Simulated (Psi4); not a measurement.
## Frequency calculation of BF

- system: BF (13768-60-0), SMILES [B]F
- method: r2SCAN/pcseg-1, RKS, dispersion D4 (Psi4 1.11)

The geometry was optimised with r2SCAN/pcseg-1.

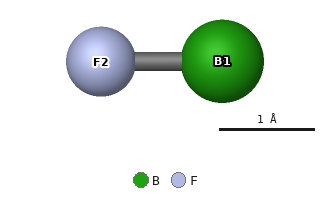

**Figure 1.** The structure (ball-and-stick view, seen on its broad side; atoms are numbered from 1 in the order of the input). Bond lengths as drawn: B–F 1.28 Å.

**Input file (bf_ase.py)**
```python
import numpy as np
from ase.calculators.psi4 import Psi4
from ase.io import read
from ase.vibrations import Vibrations

mol = read('bf.xyz')
calc = Psi4(atoms=mol, method='r2scan-d4', basis='pcseg-1', memory='1600MB', num_threads=1, charge=0, multiplicity=1, label='bf')
mol.calc = calc

vib = Vibrations(mol, delta=0.02)
vib.run()
vib.summary()
```

**File bf.xyz**
```
2
BF
B      0.000000     0.000000    -0.020626
F      0.000000     0.000000     1.256342
```

Run on 1 thread of Intel Xeon (Granite Rapids), 192 GiB of memory available, shared host.

Run as:
```bash
python bf_ase.py
```

**What the program printed**
```
gradient() will perform analytic gradient computation.

   => Loading Basis Set <=

    Name: PCSEG-1
    Role: ORBITAL
    Keyword: BASIS

   => R2SCAN-D4(BJ,EEQ)ATM: Empirical Dispersion <=

        a1 =       0.515592
        a2 =       5.773429
       alp =      16.000000
        s6 =       1.000000
        s8 =       0.601875
        s9 =       1.000000
        ga =       3.000000
        gc =       2.000000
        wf =       6.000000

         ---------------------------------------------------------
                                   SCF
                              RKS Reference
                        1 Threads,   1525 MiB Core
         ---------------------------------------------------------

  ==> Geometry <==

    Molecular point group: c1
    Full point group: C_inf_v

    Geometry (in Angstrom), charge = 0, multiplicity = 1:

       Center              X                  Y                   Z               Mass
    ------------   -----------------  -----------------  -----------------  -----------------
         B            0.000000000000     0.000000000000    -0.821133041015    11.009305360000
         F            0.000000000000     0.000000000000     0.475834958985    18.998403162730

  Running in c1 symmetry.

  Rotational constants: A = ************  B =      1.43778  C =      1.43778 [cm^-1]
  Rotational constants: A = ************  B =  43103.69420  C =  43103.69420 [MHz]
  Nuclear repulsion =   18.360495000763322

  Charge       = 0
  Multiplicity = 1
  Electrons    = 14
  Nalpha       = 7
  Nbeta        = 7

  ==> Algorithm <==

  SCF Algorithm Type is DF.
  DIIS enabled.
  MOM disabled.
  Fractional occupation disabled.
  Guess Type is SAD.
  Energy threshold   = 1.00e-08
  Density threshold  = 1.00e-08
  Integral threshold = 1.00e-12

  ==> Primary Basis <==

  Basis Set: PCSEG-1
    Blend: PCSEG-1
    Number of shells: 12
    Number of basis functions: 28
    Number of Cartesian functions: 30
    Spherical Harmonics?: true
    Max angular momentum: 2

  ==> DFT Potential <==

   => LibXC <=

    Version 7.1.2

   => Composite Functional: R2SCAN-D4BJEEQATM <=

    r2SCAN Meta-GGA XC Functional  (0.1021/acs.jpclett.0c02405)

    Deriv               =              1
    GGA                 =           TRUE
    Meta                =           TRUE

    Exchange Hybrid     =          FALSE
    MP2 Hybrid          =          FALSE

   => Exchange Functionals <=

    1.0000   XC_MGGA_X_R2SCAN

   => Correlation Functionals <=

    1.0000   XC_MGGA_C_R2SCAN

   => LibXC Density Thresholds  <==

    XC_MGGA_C_R2SCAN:  1.00E-15
    XC_MGGA_X_R2SCAN:  1.00E-11

   => Molecular Quadrature <=

    Radial Scheme          =       TREUTLER
    Pruning Scheme         =           NONE
    Nuclear Scheme         =       TREUTLER

    Blocking Scheme        =         OCTREE
    BS radius alpha        =              1
    Pruning alpha          =              1
    Radial Points          =             75
    Spherical Points       =            302
    Total Points           =          43760
    Total Blocks           =            396
    Max Points             =            254
    Max Functions          =             28
    Weights Tolerance      =       1.00E-15

   => Loading Basis Set <=

    Name: (PCSEG-1 AUX)
    Role: JKFIT
    Keyword: DF_BASIS_SCF

  ==> Integral Setup <==

  DFHelper Memory: AOs need 0.001 GiB; user supplied 1.034 GiB.
  SCF_SUBTYPE=INCORE selected. In-core MEM_DF algorithm will be used.
  Using in-core AOs.

  ==> MemDFJK: Density-Fitted J/K Matrices <==

    J tasked:                   Yes
    K tasked:                    No
    wK tasked:                   No
    Memory [MiB]:              1058
    Algorithm:                 Core
    Schwarz Cutoff:           1E-12
    Mask sparsity (%):       0.0000
    Fitting Condition:        1E-10

   => Auxiliary Basis Set <=

  Basis Set: (PCSEG-1 AUX)
    Blend: DEF2-UNIVERSAL-JKFIT
    Number of shells: 50
    Number of basis functions: 152
    Number of Cartesian functions: 182
    Spherical Harmonics?: true
    Max angular momentum: 4

  Cached 100.0% of DFT collocation blocks in 0.084 [GiB].

  Minimum eigenvalue in the overlap matrix is 4.4518239005E-02.
  Reciprocal condition number of the overlap matrix is 1.4992093588E-02.
    Using symmetric orthogonalization.

  ==> Pre-Iterations <==

  SCF Guess: Superposition of Atomic Densities via on-the-fly atomic UHF (no occupation information).

   -------------------------
    Irrep   Nso     Nmo
   -------------------------
     A         28      28
   -------------------------
    Total      28      28
   -------------------------

  ==> Iterations <==

                           Total Energy        Delta E     RMS |[F,P]|

   @DF-RKS iter SAD:  -124.15305976130955   -1.24153e+02   0.00000e+00
   @DF-RKS iter   1:  -124.54026169322128   -3.87202e-01   1.03315e-02 ADIIS/DIIS
   @DF-RKS iter   2:  -124.49135463434789    4.89071e-02   1.75041e-02 ADIIS/DIIS
   @DF-RKS iter   3:  -124.56602215387923   -7.46675e-02   2.06721e-03 ADIIS/DIIS
   @DF-RKS iter   4:  -124.56786063892672   -1.83849e-03   1.35313e-04 ADIIS/DIIS
   @DF-RKS iter   5:  -124.56786551785707   -4.87893e-06   2.39499e-05 DIIS
   @DF-RKS iter   6:  -124.56786572424002   -2.06383e-07   1.31662e-06 DIIS
   @DF-RKS iter   7:  -124.56786572471071   -4.70692e-10   1.23574e-07 DIIS
   @DF-RKS iter   8:  -124.56786572471586   -5.14433e-12   4.38876e-09 DIIS
  Energy and wave function converged.

  ==> Post-Iterations <==

   Electrons on quadrature grid:
      Ntotal   =   14.0000026592 ; deviation = 2.659e-06

    Orbital Energies [Eh]
    ---------------------

    Doubly Occupied:

       1A    -24.560690     2A     -6.744411     3A     -1.254540
       4A     -0.573989     5A     -0.483075     6A     -0.483075
       7A     -0.259308

    Virtual:

       8A     -0.068043     9A     -0.068043    10A      0.108315
      11A      0.282841    12A      0.282841    13A      0.324991
      14A      0.486652    15A      0.989075    16A      1.008386
      17A      1.008386    18A      1.457924    19A      1.457928
      20A      1.478434    21A      1.478434    22A      1.814716
      23A      1.933476    24A      2.390156    25A      2.390156
      26A      2.814208    27A      2.814208    28A      3.476304

    Final Occupation by Irrep:
              A
    DOCC [     7 ]
    NA   [     7 ]
    NB   [     7 ]

  @DF-RKS Final Energy:  -124.56786572471586

   => Energetics <=

    Nuclear Repulsion Energy =             18.3604950007633221
    One-Electron Energy =                -207.8412347521770585
    Two-Electron Energy =                  79.2565934781953843
    DFT Exchange-Correlation Energy =     -14.3436364133633045
    Empirical Dispersion Energy =          -0.0000830381341970
    VV10 Nonlocal Energy =                  0.0000000000000000
    Total Energy =                       -124.5678657247158583

Computation Completed

Properties will be evaluated at   0.000000,   0.000000,   0.000000 [a0]

Properties computed using the SCF density matrix

 Multipole Moments:

 ------------------------------------------------------------------------------------
     Multipole            Electronic (a.u.)      Nuclear  (a.u.)        Total (a.u.)
 ------------------------------------------------------------------------------------

 L = 1.  Multiply by 2.5417464519 to convert [e a0] to [Debye]
 Dipole X            :          0.0000000            0.0000000            0.0000000
 Dipole Y            :          0.0000000            0.0000000            0.0000000
 Dipole Z            :          0.0379498            0.3341970            0.3721467
 Magnitude           :                                                    0.3721467

 ------------------------------------------------------------------------------------

	total time  =          1 seconds =       0.02 minutes

         ------------------------------------------------------------
                                   SCF GRAD
         ------------------------------------------------------------

  ==> Geometry <==

    Molecular point group: c1
    Full point group: C_inf_v

    Geometry (in Angstrom), charge = 0, multiplicity = 1:

       Center              X                  Y                   Z               Mass
    ------------   -----------------  -----------------  -----------------  -----------------
         B            0.000000000000     0.000000000000    -0.821133041015    11.009305360000
         F            0.000000000000     0.000000000000     0.475834958985    18.998403162730

  Nuclear repulsion =   18.360495000763322

  ==> Basis Set <==

  Basis Set: PCSEG-1
    Blend: PCSEG-1
    Number of shells: 12
    Number of basis functions: 28
    Number of Cartesian functions: 30
    Spherical Harmonics?: true
    Max angular momentum: 2

  ==> DFJKGrad: Density-Fitted SCF Gradients <==

    Gradient:                    1
    J tasked:                  Yes
    K tasked:                   No
    wK tasked:                  No
    Integrals threads:           1
    Memory [MiB]:             1144
    Schwarz Cutoff:          1E-12
    Fitting Condition:       1E-10

   => Auxiliary Basis Set <=

  Basis Set: (PCSEG-1 AUX)
    Blend: DEF2-UNIVERSAL-JKFIT
    Number of shells: 50
    Number of basis functions: 152
    Number of Cartesian functions: 182
    Spherical Harmonics?: true
    Max angular momentum: 4

  ==> DFT Potential <==

   => LibXC <=

    Version 7.1.2

   => Composite Functional: R2SCAN-D4BJEEQATM <=

    r2SCAN Meta-GGA XC Functional  (0.1021/acs.jpclett.0c02405)

    Deriv               =              1
    GGA                 =           TRUE
    Meta                =           TRUE

    Exchange Hybrid     =          FALSE
    MP2 Hybrid          =          FALSE

   => Exchange Functionals <=

    1.0000   XC_MGGA_X_R2SCAN

   => Correlation Functionals <=

    1.0000   XC_MGGA_C_R2SCAN

   => LibXC Density Thresholds  <==

    XC_MGGA_C_R2SCAN:  1.00E-15
    XC_MGGA_X_R2SCAN:  1.00E-11

   => Molecular Quadrature <=

    Radial Scheme          =       TREUTLER
    Pruning Scheme         =           NONE
    Nuclear Scheme         =       TREUTLER

    Blocking Scheme        =         OCTREE
    BS radius alpha        =              1
    Pruning alpha          =              1
    Radial Points          =             75
    Spherical Points       =            302
    Total Points           =          43760
    Total Blocks           =            396
    Max Points             =            254
    Max Functions          =             28
    Weights Tolerance      =       1.00E-15

  -Total Gradient:
     Atom            X                  Y                   Z
    ------   -----------------  -----------------  -----------------
       1       -0.000000000000     0.000000000000    -0.017593962430
       2        0.000000000000     0.000000000000     0.017001392000

	total time  =          0 seconds =       0.00 minutes
```

**Standard output**
```
---------------------
  #    meV     cm^-1
---------------------
  0    1.5i     11.8i
  1    1.5i     11.8i
  2    0.3i      2.1i
  3    2.1      17.1
  4    2.1      17.1
  5  171.0    1379.4
---------------------
Zero-point energy: 0.088 eV
```

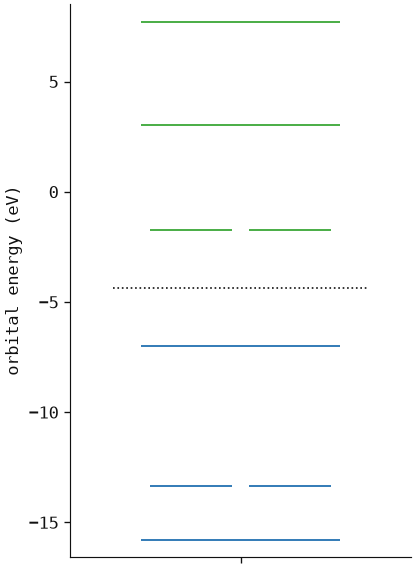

**Figure 2.** Orbital energies near the frontier; the dotted line parts filled from empty levels, and levels within 0.02 eV of each other stand side by side. Highest filled −6.99 eV, lowest empty −1.75 eV, 5.24 eV apart.

**Results in brief**

```json
{"quantity": "outcome", "value": "converged"}
{"quantity": "total energy", "value": "−124.568202 hartree"}
{"quantity": "dispersion energy", "value": "−0.000083 hartree"}
{"quantity": "basis functions", "value": "28"}
{"quantity": "HOMO", "value": "−6.99 eV"}
{"quantity": "LUMO", "value": "−1.75 eV"}
{"quantity": "dipole moment", "value": "1.05 D"}
{"quantity": "wall time", "value": "17 s"}
{"quantity": "peak memory", "value": "0.41 GiB"}
```
